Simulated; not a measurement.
# CH2ClNSe (SMILES NC(Cl)=[Se]): CCSD/def2-SVP

What is the vertical singlet–triplet gap of CH2ClNSe at CCSD/def2-SVP? 

Program for the calculation: unnamed code.

120 further runs of the same task are left out: 120 set aside as unsound or not needed. Runs told in other sessions of the task aren't counted.

### Step 1. The molecule

The species is CH2ClNSe (6 atoms), meant as a singlet with charge 0. As SMILES, `NC(Cl)=[Se]`. The shape is that of a PBE0-D4/def2-TZVP optimisation. This is one conformer, not always the lowest.

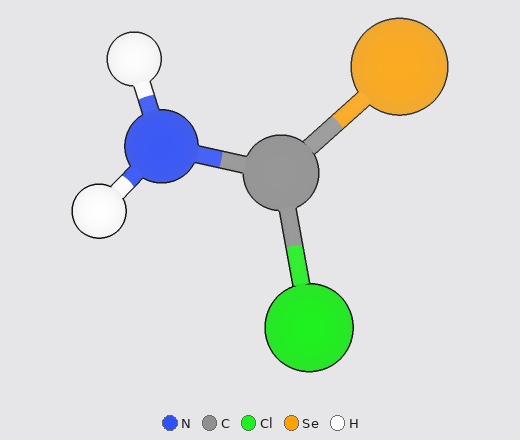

The structure, seen from a chosen angle (nitrogen blue, carbon grey, chlorine green, selenium orange, hydrogen white).

### Step 2. The energy at CCSD/def2-SVP

molecule.yaml

```yaml
crystal:
  periodic: [false, false, false]
  atoms:
    - {symbol: "N", position_ang: [-0.536000, 0.516800, 0.164200]}
    - {symbol: C, position_ang: [0.388900, -0.379500, -0.171400]}
    - {symbol: Cl, position_ang: [1.079300, -1.129200, 1.235900]}
    - {symbol: Se, position_ang: [0.883700, -0.787400, -1.828700]}
    - {symbol: H, position_ang: [-0.768000, 0.699100, 1.126000]}
    - {symbol: H, position_ang: [-1.005800, 1.016200, -0.572200]}
basis:
  gaussian: {orbitals: def2-SVP}
correlation: {method: ccsd, frozen_orbitals: {C: 1, Cl: 5, H: 0, "N": 1, Se: 9}}
accuracy: high
scf: {omitted_lower_state_checks: [cluster_reference, increment]}
```

The run is started by

```console
$ dft run molecule.yaml --threads 1 --pin off --max-ram 2610MiB --events-out events.jsonl --progress --plain --runs-dir runs
```

Standard output, shortened:

```text
Warning: RAYON_NUM_THREADS=1 ignored (pool sized by the plan → 1); use --threads N
Functional definition: HF
  name "HF"
[...]
1816 factors; integrals over basis functions are off by at most 9.1e-9 eV
[...]
mean field -80335.99766279 eV, -2952.2934604126 hartree, gradient 7.8e-8 eV, S^2 0.000000; 0 other end points of the search recorded, 0 dependent functions left out
16 core orbitals not correlated: weight in the atoms' cores, before any rotation towards them, 1.000 or more for the frozen orbitals, at most 0.000 for the correlated occupied ones
reference -80335.99766279 eV, -2952.2934604126 hartree; 17, 17 occupied and 55, 55 virtual orbitals, 1816 factors
second order -18.18954348 eV of doubles, -0.00000000 eV of singles
cycle   1  -18.13167530 eV  change    5.8e-2 eV  update   1.2e-1
[...]
cycle  22  -18.71919462 eV  change    1.6e-9 eV  update   1.5e-9
Total energy: -80354.71685741 eV, -2952.9813781266 hartree
Checks for a lower state left out: cluster_reference, increment
```

Wall time 6.3 s (1 thread of AMD EPYC 9R45 (Zen 5), shared host); peak memory 0.47 GiB.

### Step 3. The triplet at the same level

molecule.yaml

```yaml
crystal:
  periodic: [false, false, false]
  atoms:
    - symbol: N
      position_ang: [-0.536000, 0.516800, 0.164200]
    - symbol: C
      position_ang: [0.388900, -0.379500, -0.171400]
    - symbol: Cl
      position_ang: [1.079300, -1.129200, 1.235900]
    - symbol: Se
      position_ang: [0.883700, -0.787400, -1.828700]
    - symbol: H
      position_ang: [-0.768000, 0.699100, 1.126000]
    - symbol: H
      position_ang: [-1.005800, 1.016200, -0.572200]
basis:
  gaussian:
    orbitals: def2-SVP
correlation:
  method: ccsd
  frozen_orbitals: {C: 1, Cl: 5, H: 0, "N": 1, Se: 9}
scf:
  omitted_lower_state_checks: [cluster_reference, increment]
magnetization:
  spin_polarized: true
  initial_magnetization: 2
accuracy: high
```

The run is started by

```console
$ dft run molecule.yaml --threads 1 --pin off --max-ram 2610MiB --events-out events.jsonl --progress --plain --runs-dir runs
```

Standard output, shortened:

```text
Warning: RAYON_NUM_THREADS=1 ignored (pool sized by the plan → 1); use --threads N
[... 2 set-up lines as earlier in the session ...]
[...]
1816 factors; integrals over basis functions are off by at most 9.1e-9 eV
[...]
mean field -80333.91009760 eV, -2952.2167438067 hartree, gradient 2.3e-8 eV, S^2 2.026728; 4 other end points of the search recorded, 0 dependent functions left out
16 core orbitals not correlated: weight in the atoms' cores, before any rotation towards them, 1.000 or more for the frozen orbitals, at most 0.000 for the correlated occupied ones
reference -80333.91009760 eV, -2952.2167438067 hartree; 18, 16 occupied and 54, 56 virtual orbitals, 1816 factors
second order -17.00347906 eV of doubles, -0.00000000 eV of singles
cycle   1  -17.36743719 eV  change   -3.6e-1 eV  update   8.8e-2
[...]
cycle  29  -17.88119464 eV  change   6.3e-10 eV  update   3.4e-9
Total energy: -80351.79129223 eV, -2952.8738655893 hartree
Checks for a lower state left out: cluster_reference, increment
```

It took 25 s on 1 thread of AMD EPYC 9R45 (Zen 5), shared host; peak memory 0.87 GiB.

### Step 4. Outcome

At CCSD/def2-SVP, 16 core orbitals frozen:

| quantity | value |
| --- | --- |
| singlet: total energy | -2952.98138 Eh |
| singlet: correlation energy (16 core orbitals frozen) | -687.9 mEh |
| singlet: T1 diagnostic | 0.015 |
| triplet: total energy | -2952.87387 Eh |
| triplet: correlation energy (16 core orbitals frozen) | -657.1 mEh |
| triplet: ⟨S²⟩ of the reference determinant | 2.027 |
| triplet: T1 diagnostic | 0.013 |
| vertical energy of the triplet above the singlet | 2.926 eV |

At this shape the triplet lies 2.93 eV (282 kJ/mol) above the singlet.
